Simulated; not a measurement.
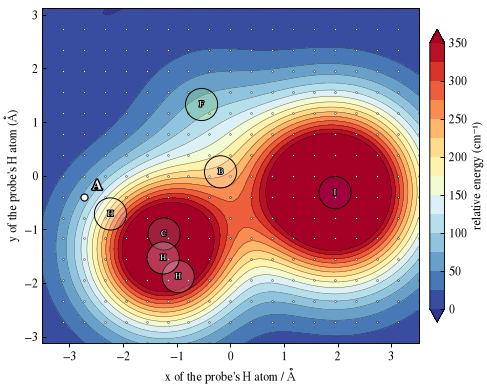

CH₃BFI (SMILES CB(F)I) with the probe H. 
- The probe is moved over a plane parallel to the molecule's main plane, 3.10 Å above it.
- The first coordinate is: x of the probe's H atom; the second: y of the probe's H atom.
- Nothing is relaxed (molecule and probe rigid).
- Grid: 19 × 17 points.
- Points are written as (first, second).
- Energies: cm⁻¹, counted from the lowest grid point.
- These are results of UHF/def2-SVP, not measurements.

In the figure: filled contours, dots at the grid points, labelled circles for the molecule's atoms, projected on the plane, one colour for all values above the top of the scale, the point A. Between grid points the surface is interpolated.

### Which way does the force act at A, and how strong is it?

A, at (−2.73 Å, −0.39 Å), is not a stationary point. The computed force is 0.019 eV/Å in the plane, pointing up and left in the picture (components −0.016 and 0.010 eV/Å).

Cost: the run behind this (8 atoms in its input) needed 13 min on one thread of Arm Neoverse V2. Launch command: `dft run input.yaml --threads 1 --pin off --max-ram 2560MiB --backend cpu --events-out ev --progress --plain --runs-dir out`. The host was shared with other jobs. The program was a development build.
